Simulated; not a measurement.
# States across Ru/BeO/Rh

The density of states of Ru/BeO/Rh, layer by layer along the current (PBE). Dotted lines bound the barrier, the dashed one is the Fermi level; the scale's end colour stands for higher values too. The parts are Ru hcp (0001), BeO wurtzite (0001) and Rh fcc (111). The stack stands between vacuum, so its outermost layers are free surfaces. The barrier is polar; its O face lies on the left electrode.

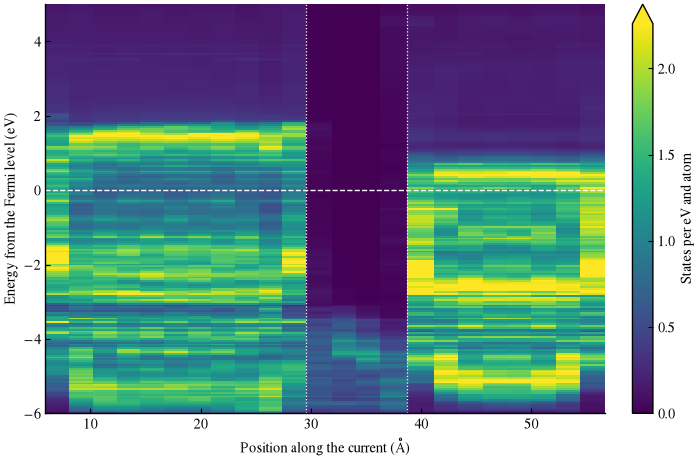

Within 0.15 eV of the Fermi level the layers inside the left electrode have 0.64 to 0.94 states per eV and atom and those inside the right one about 1.4; the barrier's first layer has 0.020 (Be/O), its last one 0.029 (Be/O), and those between them 0.00060 to 0.0010. States of a metal reach a little way into an insulator beside it; here few of them are left in the middle.

Values given without a source come from calculations.

The run (SCF, transmission and DOS, PBE, Be4Ru11Rh8O4, 27 atoms, k-mesh 12×12×1, cutoff 420 eV) took 2.6 min on 4 threads of Intel Xeon Platinum 8488C (Sapphire Rapids), shared host.
